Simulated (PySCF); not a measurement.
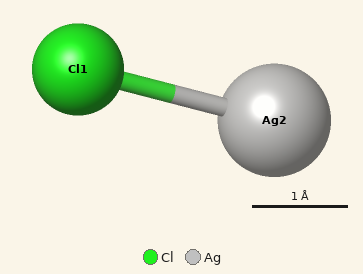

Figure 1. The structure (ball-and-stick view, seen at a tilt; atoms are numbered from 1 in the order of the input). Sticks mark near contacts.

Polarizability calculation of AgCl

- system: AgCl, SMILES [Cl][Ag]
- method: PBE0/def2-TZVP, RKS, core potentials def2-svp (PySCF 2.14.0)

The run did not end well. The geometry comes from this level: PBE0-D4/def2-TZVP.

**Input file (run.py)**
```python
# [Cl][Ag]
import numpy
from pyscf import gto, dft
from pyscf.prop.polarizability import rks

mol = gto.M(
    atom=[
    ('Cl', (0.987600, -0.377500, 0.491000)),
    ('Ag', (-0.958100, 0.317400, -0.487000)),
],
    basis='def2-tzvp',
    verbose=3,
    ecp={'Ag': 'def2-svp'},
    max_memory=1860,
    spin=0,
)

ks = dft.RKS(mol, xc='pbe0')
ks.conv_tol = 1e-10
ks.grids.level = 4
ks.kernel()
if not ks.converged:
    ks = ks.newton().run(ks.mo_coeff, ks.mo_occ)

etot = ks.e_tot
print('E(%s) = %.9f' % ('PBE0', etot))
pol = rks.Polarizability(ks)
alpha = pol.polarizability()
print('isotropic polarizability %.4f bohr^3' % (numpy.trace(alpha) / 3))
alpha_w = pol.polarizability_with_freq(freq=0.0774)
```

Hardware: 1 thread of Intel Xeon @ 2.70GHz, 189 GiB of memory available, shared host.

Launch command:
```bash
OMP_NUM_THREADS=1 python run.py
```

**Log**
```
converged SCF energy = -607.076711121769
E(PBE0) = -607.076711122
isotropic polarizability 36.3607 bohr^3
```

**Outcome**

| quantity | value |
| --- | --- |
| outcome | stopped at the time limit |
| basis functions | 77 |
| wall time | 7.3 min |
| peak memory | 0.38 GiB |

**What went wrong**

The run was cut off by its time limit, so the output is incomplete.
